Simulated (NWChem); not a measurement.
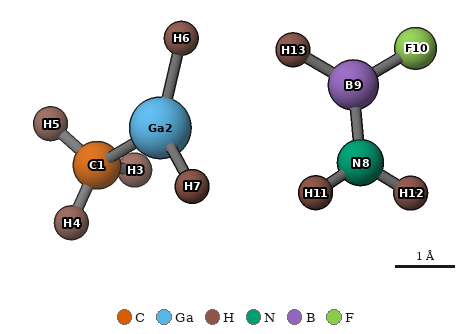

*The structure as given in the input (ball-and-stick view, seen at a tilt; atoms are numbered from 1 in the order of the input). Sticks mark near contacts.*

Bond lengths as drawn: B–F 1.34 Å, B–H 1.20 Å, B–N 1.39 Å, C–Ga 1.97 Å, C–H 1.09 to 1.10 Å, Ga–H 1.57 Å and H–N 1.00 to 1.01 Å.

# Single-point calculation of CH$_{8}$BFGaN

System: CH$_{8}$BFGaN.
Method: HF/STO-3G, RHF (NWChem 7.3.0).

### Input file
```
start ch8bfgan
title "CH8BFGaN"
memory total 2200 mb

geometry noautosym nocenter noautoz
  C       -0.632400      -0.455990      -0.459400
  Ga       0.757000       0.507010       0.544700
  H       -1.177800       0.260310      -1.083600
  H       -0.216500      -1.220990      -1.115900
  H       -1.362100      -0.913690       0.211700
  H        0.374300       1.328310       1.832400
  H        2.257500       0.495010       0.070100
  N        2.664230       3.350040      -0.382730
  B        1.759680       3.747070       0.594380
  F        1.375940       5.027200       0.648090
  H        2.984140       2.402400      -0.466780
  H        3.050610       3.985120      -1.061030
  H        1.313300       2.974220       1.391140
end

basis "ao basis" spherical bse
  * library STO-3G
end

scf
  thresh 1e-08
  maxiter 80
  print low
end

task scf energy
```

Machine: 1 thread of AMD EPYC (Zen 4), 16 GiB of memory available, shared host.

Launch command:
```bash
nwchem ch8bfgan.nw > ch8bfgan.out
```

### Output
```
Northwest Computational Chemistry Package (NWChem) 7.3.0
             --------------------------------------------------------

           Job information
           ---------------

    nwchem branch   = 7.3.0
    use scalapack   = T
    input           = ch8bfgan.nw
    prefix          = ch8bfgan.
    data base       = ./ch8bfgan.db
    status          = startup
    nproc           =        1

           Memory information
           ------------------

    heap     =     72089596 doubles =      550.0 Mbytes
    stack    =     72089601 doubles =      550.0 Mbytes
    global   =    144179200 doubles =     1100.0 Mbytes (distinct from heap & stack)
    total    =    288358397 doubles =     2200.0 Mbytes
    verify   = yes
    hardfail = no

           Directory information
           ---------------------

  0 permanent = .
  0 scratch   = .

                                NWChem Input Module
                                -------------------

                                     CH8BFGaN
                                     --------

 Scaling coordinates for geometry "geometry" by  1.889725989
 (inverse scale =  0.529177249)

                             Geometry "geometry" -> ""
                             -------------------------

 Output coordinates in angstroms (scale by  1.889725989 to convert to a.u.)

  No.       Tag          Charge          X              Y              Z
 ---- ---------------- ---------- -------------- -------------- --------------
    1 C                    6.0000    -0.63240000    -0.45599000    -0.45940000
    2 Ga                  31.0000     0.75700000     0.50701000     0.54470000
    3 H                    1.0000    -1.17780000     0.26031000    -1.08360000
    4 H                    1.0000    -0.21650000    -1.22099000    -1.11590000
    5 H                    1.0000    -1.36210000    -0.91369000     0.21170000
    6 H                    1.0000     0.37430000     1.32831000     1.83240000
    7 H                    1.0000     2.25750000     0.49501000     0.07010000
    8 N                    7.0000     2.66423000     3.35004000    -0.38273000
    9 B                    5.0000     1.75968000     3.74707000     0.59438000
   10 F                    9.0000     1.37594000     5.02720000     0.64809000
   11 H                    1.0000     2.98414000     2.40240000    -0.46678000
   12 H                    1.0000     3.05061000     3.98512000    -1.06103000
   13 H                    1.0000     1.31330000     2.97422000     1.39114000

      Atomic Mass
      -----------

      C                 12.000000
      Ga                68.925700
      H                  1.007825
      N                 14.003070
      B                 11.009310
      F                 18.998400

 Effective nuclear repulsion energy (a.u.)     300.3943604687

            Nuclear Dipole moment (a.u.)
            ----------------------------
        X                 Y               Z
 ---------------- ---------------- ----------------
   126.0967286975   207.3454408847    37.8567484484

            XYZ format geometry
            -------------------
    13
 geometry
 C                    -0.63240000    -0.45599000    -0.45940000
 Ga                    0.75700000     0.50701000     0.54470000
 H                    -1.17780000     0.26031000    -1.08360000
 H                    -0.21650000    -1.22099000    -1.11590000
 H                    -1.36210000    -0.91369000     0.21170000
 H                     0.37430000     1.32831000     1.83240000
 H                     2.25750000     0.49501000     0.07010000
 N                     2.66423000     3.35004000    -0.38273000
 B                     1.75968000     3.74707000     0.59438000
 F                     1.37594000     5.02720000     0.64809000
 H                     2.98414000     2.40240000    -0.46678000
 H                     3.05061000     3.98512000    -1.06103000
 H                     1.31330000     2.97422000     1.39114000

 ==============================================================================
                                internuclear distances
 ------------------------------------------------------------------------------
       center one      |      center two      | atomic units |  angstroms
 ------------------------------------------------------------------------------
    2 Ga               |   1 C                |     3.71562  |     1.96622
    3 H                |   1 C                |     2.07024  |     1.09552
    4 H                |   1 C                |     2.06075  |     1.09050
    5 H                |   1 C                |     2.06346  |     1.09194
    6 H                |   2 Ga               |     2.97544  |     1.57454
    7 H                |   2 Ga               |     2.97408  |     1.57381
    9 B                |   8 N                |     2.62569  |     1.38946
   10 F                |   9 B                |     2.52749  |     1.33749
   11 H                |   8 N                |     1.89673  |     1.00371
   12 H                |   8 N                |     1.90169  |     1.00633
   13 H                |   9 B                |     2.26087  |     1.19640
 ------------------------------------------------------------------------------
                         number of included internuclear distances:         11
 ==============================================================================

 ==============================================================================
                                 internuclear angles
 ------------------------------------------------------------------------------
        center 1       |       center 2       |       center 3       |  degrees
 ------------------------------------------------------------------------------
    2 Ga               |   1 C                |   3 H                |   108.82
    2 Ga               |   1 C                |   4 H                |   112.43
    2 Ga               |   1 C                |   5 H                |   111.32
    3 H                |   1 C                |   4 H                |   107.79
    3 H                |   1 C                |   5 H                |   106.95
    4 H                |   1 C                |   5 H                |   109.32
    1 C                |   2 Ga               |   6 H                |   120.09
    1 C                |   2 Ga               |   7 H                |   121.06
    6 H                |   2 Ga               |   7 H                |   118.84
    9 B                |   8 N                |  11 H                |   122.42
    9 B                |   8 N                |  12 H                |   122.93
   11 H                |   8 N                |  12 H                |   114.65
    8 N                |   9 B                |  10 F                |   119.24
    8 N                |   9 B                |  13 H                |   121.78
   10 F                |   9 B                |  13 H                |   118.98
 ------------------------------------------------------------------------------
                            number of included internuclear angles:         15
 ==============================================================================

 Summary of "ao basis" -> "" (spherical)
 ------------------------------------------------------------------------------
       Tag                 Description            Shells   Functions and Types
 ---------------- ------------------------------  ------  ---------------------
 *                           STO-3G                   on all atoms

                      Basis "ao basis" -> "ao basis" (spherical)
                      -----
  [basis functions not shown]

 Summary of "ao basis" -> "ao basis" (spherical)
 ------------------------------------------------------------------------------
       Tag                 Description            Shells   Functions and Types
 ---------------- ------------------------------  ------  ---------------------
 C                           STO-3G                  3        5   2s1p
 Ga                          STO-3G                  8       18   4s3p1d
 H                           STO-3G                  1        1   1s
 N                           STO-3G                  3        5   2s1p
 B                           STO-3G                  3        5   2s1p
 F                           STO-3G                  3        5   2s1p

                                 NWChem SCF Module
                                 -----------------

                                     CH8BFGaN

  ao basis        = "ao basis"
  functions       =    46
  atoms           =    13
  closed shells   =    33
  open shells     =     0
  charge          =   0.00
  wavefunction    = RHF
  input vectors   = atomic
  output vectors  = ./ch8bfgan.movecs
  use symmetry    = F
  symmetry adapt  = F

 Forming initial guess at       0.0s

 Starting SCF solution at       0.2s

  ga_iter_lsolve: convergence stagnant ... aborting solve

       Final RHF  results
       ------------------

         Total SCF energy =  -2119.138466735672
      One-electron energy =  -3569.853545405509
      Two-electron energy =   1150.320718201137
 Nuclear repulsion energy =    300.394360468699

        Time for solution =     25.8s

 Task  times  cpu:       26.0s     wall:       26.0s
 Total times  cpu:       26.0s     wall:       26.0s
```

### Key numbers

```tsv
quantity	value
outcome	converged
total energy	−2119.138467 hartree
basis functions	46
wall time	27 s
peak memory	0.098 GiB
```
